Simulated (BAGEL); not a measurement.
# triplet C2H3BO2: levels of theory compared

Wanted: a comparison of 3 runs (UHF/STO-3G, ROHF/6-31G*, ROHF/cc-pVDZ) of triplet C2H3BO2. 

The results are computed with BAGEL 1.2.2.

4 further runs of the same task are left out: 4 that didn't finish.

## (1) The system as given

C2H3BO2: 8 atoms, total charge 0, spin state triplet. As SMILES of the parent species, `C#CB(O)O`. Geometry: relaxed at GFN2-xTB. This is one conformer, not always the lowest. That shape belongs to the parent species and isn't relaxed for this state.

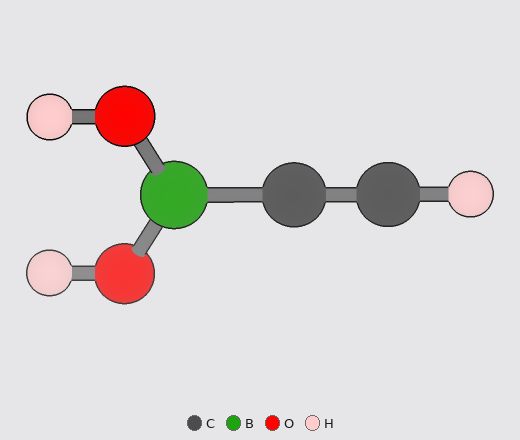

The structure, seen from a chosen angle (carbon dark grey, boron green, oxygen red, hydrogen pink).

## (2) A single-point energy at UHF/STO-3G (density fitting with qzvpp-jkfit) (run 1)

The input, calc.json:

```json
{ "bagel" : [

{
  "title" : "molecule",
  "basis" : "sto-3g",
  "df_basis" : "qzvpp-jkfit",
  "angstrom" : "true",
  "geometry" : [
    { "atom" : "C", "xyz" : [   -0.734730,    1.512000,    1.543880 ] },
    { "atom" : "C", "xyz" : [   -0.346440,    0.717740,    0.730450 ] },
    { "atom" : "B", "xyz" : [    0.146010,   -0.297350,   -0.305140 ] },
    { "atom" : "O", "xyz" : [    0.575010,    0.175250,   -1.501470 ] },
    { "atom" : "O", "xyz" : [    0.124000,   -1.609550,    0.036390 ] },
    { "atom" : "H", "xyz" : [   -1.075860,    2.206700,    2.255580 ] },
    { "atom" : "H", "xyz" : [    0.879890,   -0.468420,   -2.141120 ] },
    { "atom" : "H", "xyz" : [    0.432130,   -2.236370,   -0.618570 ] }
  ]
},
{
  "title" : "uhf",
  "nopen" : 2
},
{
  "title" : "print",
  "file" : "orbitals.molden",
  "orbitals" : "true"
}

]}
```

Launch:

```bash
$ BAGEL_NUM_THREADS=1 BAGEL calc.json > calc.out
```

Log:

```text
* using 1 threads per process

  ===============================================================
  ===============================================================

  *** Geometry ***

  { "atom" : "C", "xyz" : [     -1.388438,      2.857266,      2.917510 ] },
  { "atom" : "C", "xyz" : [     -0.654677,      1.356332,      1.380350 ] },
  { "atom" : "B", "xyz" : [      0.275919,     -0.561910,     -0.576631 ] },
  { "atom" : "O", "xyz" : [      1.086611,      0.331175,     -2.837367 ] },
  { "atom" : "O", "xyz" : [      0.234326,     -3.041609,      0.068767 ] },
  { "atom" : "H", "xyz" : [     -2.033081,      4.170059,      4.262428 ] },
  { "atom" : "H", "xyz" : [      1.662751,     -0.885186,     -4.046130 ] },
  { "atom" : "H", "xyz" : [      0.816607,     -4.226127,     -1.168928 ] },

  Number of auxiliary basis functions:      433

  Since a DF basis is specified, we compute 2- and 3-index integrals:
    o Being stored without compression. Storage requirement is 0.003 GB

  Number of basis functions:       28
  Number of electrons      :       36

    * METHOD: MOLECULE                             0.13

  *** Open-shell HF ***

  === Nuclear Repulsion ===
   137.6336303512

      * DIIS with orbital gradients will be used.

  === UHF iteration (sto-3g) ===
      0       -248.30250592          0.03592003           0.03
      1       -248.39932991          0.00804290           0.03
      2       -248.40562834          0.00217128           0.03
      3       -248.40691716          0.00120913           0.03
      4       -248.40765038          0.00074268           0.03
      5       -248.40806399          0.00028458           0.03
      6       -248.40809159          0.00020207           0.03
      7       -248.40811420          0.00012096           0.03
      8       -248.40812841          0.00003910           0.03
      9       -248.40813045          0.00002128           0.03
[... 23 lines of this table left out ...]
     33       -248.40813031          0.00000001           0.03
     34       -248.40813031          0.00000001           0.03
     35       -248.40813031          0.00000001           0.03
     36       -248.40813031          0.00000001           0.03
    * SCF iteration converged.

    * S^2 (UHF) is 2.0152

    * Permanent dipole moment:
           (   -0.092617,     0.198253,     0.202057) a.u.

    * METHOD: UHF                                  1.18

    * METHOD: PRINT                                0.00

  ===============================================================
```

It took 1.5 s on 1 thread of Arm Neoverse V2, shared host.

## (3) A single-point energy at ROHF/6-31G(d) (density fitting with qzvpp-jkfit, spherical functions) (run 2)

The input, input.json:

```json
{ "bagel" : [

{
  "title" : "molecule",
  "basis" : "6-31gs.json",
  "df_basis" : "qzvpp-jkfit",
  "angstrom" : true,
  "geometry" : [
    { "atom" : "C", "xyz" : [      -0.734730,       1.512000,       1.543880 ] },
    { "atom" : "C", "xyz" : [      -0.346440,       0.717740,       0.730450 ] },
    { "atom" : "B", "xyz" : [       0.146010,      -0.297350,      -0.305140 ] },
    { "atom" : "O", "xyz" : [       0.575010,       0.175250,      -1.501470 ] },
    { "atom" : "O", "xyz" : [       0.124000,      -1.609550,       0.036390 ] },
    { "atom" : "H", "xyz" : [      -1.075860,       2.206700,       2.255580 ] },
    { "atom" : "H", "xyz" : [       0.879890,      -0.468420,      -2.141120 ] },
    { "atom" : "H", "xyz" : [       0.432130,      -2.236370,      -0.618570 ] }
  ]
},

{
  "title" : "rohf",
  "nopen" : 2
},

{
  "title" : "print",
  "file" : "orbitals.molden",
  "orbitals" : true
}

]}
```

The basis set 6-31G* is read from a file made from the Basis Set Exchange's data (not shown).

Launch:

```bash
$ BAGEL_NUM_THREADS=1 BAGEL input.json > input.out
```

Log:

```text
* using 1 threads per process

  ===============================================================
  ===============================================================

  *** Geometry ***

  { "atom" : "C", "xyz" : [     -1.388438,      2.857266,      2.917510 ] },
  { "atom" : "C", "xyz" : [     -0.654677,      1.356332,      1.380350 ] },
  { "atom" : "B", "xyz" : [      0.275919,     -0.561910,     -0.576631 ] },
  { "atom" : "O", "xyz" : [      1.086611,      0.331175,     -2.837367 ] },
  { "atom" : "O", "xyz" : [      0.234326,     -3.041609,      0.068767 ] },
  { "atom" : "H", "xyz" : [     -2.033081,      4.170059,      4.262428 ] },
  { "atom" : "H", "xyz" : [      1.662751,     -0.885186,     -4.046130 ] },
  { "atom" : "H", "xyz" : [      0.816607,     -4.226127,     -1.168928 ] },

  Number of auxiliary basis functions:      433

  Since a DF basis is specified, we compute 2- and 3-index integrals:
    o Being stored without compression. Storage requirement is 0.020 GB

  Number of basis functions:       76
  Number of electrons      :       36

    * METHOD: MOLECULE                             0.18

  *** Open-shell HF ***

  === Nuclear Repulsion ===
   137.6336303512

      * DIIS with orbital gradients will be used.

  === ROHF iteration (6-31gs.json) ===
      0       -251.48429209          0.04877872           0.09
      1       -251.67600836          0.02779867           0.10
      2       -251.72635901          0.01594444           0.09
      3       -251.75162199          0.00108385           0.09
      4       -251.75201330          0.00037038           0.10
      5       -251.75208971          0.00021454           0.09
      6       -251.75214057          0.00010464           0.09
      7       -251.75215622          0.00005743           0.10
      8       -251.75216390          0.00003645           0.09
      9       -251.75216559          0.00001590           0.09
[... 23 lines of this table left out ...]
     33       -251.75217050          0.00000001           0.09
     34       -251.75217050          0.00000001           0.09
     35       -251.75217050          0.00000001           0.09
     36       -251.75217050          0.00000001           0.10
    * SCF iteration converged.

    * S^2 (ROHF) is 2.0000

    * Permanent dipole moment:
           (   -0.132567,     0.283053,     0.288033) a.u.

    * METHOD: ROHF                                 3.56

    * METHOD: PRINT                                0.01

  ===============================================================
```

Wall time 4.2 s (1 thread of Arm Neoverse V2, shared host); peak memory 0.094 GiB.

## (4) The energy at ROHF/cc-pVDZ (density fitting with qzvpp-jkfit) (run 3)

The input, hf.json:

```json
{ "bagel" : [

{
  "title" : "molecule",
  "basis" : "cc-pvdz.json",
  "df_basis" : "qzvpp-jkfit",
  "angstrom" : true,
  "geometry" : [
    { "atom" : "C", "xyz" : [      -0.734730,       1.512000,       1.543880 ] },
    { "atom" : "C", "xyz" : [      -0.346440,       0.717740,       0.730450 ] },
    { "atom" : "B", "xyz" : [       0.146010,      -0.297350,      -0.305140 ] },
    { "atom" : "O", "xyz" : [       0.575010,       0.175250,      -1.501470 ] },
    { "atom" : "O", "xyz" : [       0.124000,      -1.609550,       0.036390 ] },
    { "atom" : "H", "xyz" : [      -1.075860,       2.206700,       2.255580 ] },
    { "atom" : "H", "xyz" : [       0.879890,      -0.468420,      -2.141120 ] },
    { "atom" : "H", "xyz" : [       0.432130,      -2.236370,      -0.618570 ] }
  ]
},

{
  "title" : "rohf",
  "nopen" : 2
},

{
  "title" : "print",
  "file" : "orbitals.molden",
  "orbitals" : true
}

]}
```

The basis set cc-pVDZ is read from a file made from the Basis Set Exchange's data (not shown).

Launch:

```bash
$ BAGEL_NUM_THREADS=1 BAGEL hf.json > hf.out
```

Log:

```text
* using 1 threads per process

  ===============================================================
  ===============================================================

  *** Geometry ***

  { "atom" : "C", "xyz" : [     -1.388438,      2.857266,      2.917510 ] },
  { "atom" : "C", "xyz" : [     -0.654677,      1.356332,      1.380350 ] },
  { "atom" : "B", "xyz" : [      0.275919,     -0.561910,     -0.576631 ] },
  { "atom" : "O", "xyz" : [      1.086611,      0.331175,     -2.837367 ] },
  { "atom" : "O", "xyz" : [      0.234326,     -3.041609,      0.068767 ] },
  { "atom" : "H", "xyz" : [     -2.033081,      4.170059,      4.262428 ] },
  { "atom" : "H", "xyz" : [      1.662751,     -0.885186,     -4.046130 ] },
  { "atom" : "H", "xyz" : [      0.816607,     -4.226127,     -1.168928 ] },

  Number of auxiliary basis functions:      433

  Since a DF basis is specified, we compute 2- and 3-index integrals:
    o Being stored without compression. Storage requirement is 0.025 GB

  Number of basis functions:       85
  Number of electrons      :       36

    * METHOD: MOLECULE                             0.19

  *** Open-shell HF ***

  === Nuclear Repulsion ===
   137.6336303512

      * DIIS with orbital gradients will be used.

  === ROHF iteration (cc-pvdz.json) ===
      0       -251.48578118          0.03728487           0.11
      1       -251.69604702          0.02351671           0.11
      2       -251.75382531          0.01271681           0.11
      3       -251.78358350          0.00116321           0.11
      4       -251.78401096          0.00032106           0.12
      5       -251.78407404          0.00017157           0.11
      6       -251.78411362          0.00009520           0.11
      7       -251.78412571          0.00004844           0.11
      8       -251.78413181          0.00003061           0.12
      9       -251.78413342          0.00001531           0.12
[... 14 lines of this table left out ...]
     24       -251.78413665          0.00000002           0.11
     25       -251.78413665          0.00000002           0.11
     26       -251.78413665          0.00000001           0.11
     27       -251.78413665          0.00000001           0.11
    * SCF iteration converged.

    * S^2 (ROHF) is 2.0000

    * Permanent dipole moment:
           (   -0.137520,     0.292805,     0.298032) a.u.

    * METHOD: ROHF                                 3.30

    * METHOD: PRINT                                0.01

  ===============================================================
```

Wall time 3.9 s (1 thread of Arm Neoverse V2, shared host); peak memory 0.1 GiB.

## (5) The series

```
run                                                                level  energy (Eh)  dipole moment (D)   ⟨S²⟩  wall time
  1                        UHF/STO-3G (density fitting with qzvpp-jkfit)  -248.408130               0.76  2.015      1.5 s
  2  ROHF/6-31G* (density fitting with qzvpp-jkfit, spherical functions)  -251.752171               1.08  2.000      4.2 s
  3                      ROHF/cc-pVDZ (density fitting with qzvpp-jkfit)  -251.784137               1.12  2.000      3.9 s
```

## (6) Results

```
            quantity          value
 run 3: total energy  -251.78414 Eh
run 3: dipole moment         1.12 D
         run 3: ⟨S²⟩          2.000
```

What this shows: The dipole moment (its size) runs from 0.76 D (UHF/STO-3G) to 1.12 D (ROHF/cc-pVDZ). The two ends differ in method and basis. In run 1 the basis is minimal, so the values are rough. All runs together took 9.6 s, the longest 4.2 s.
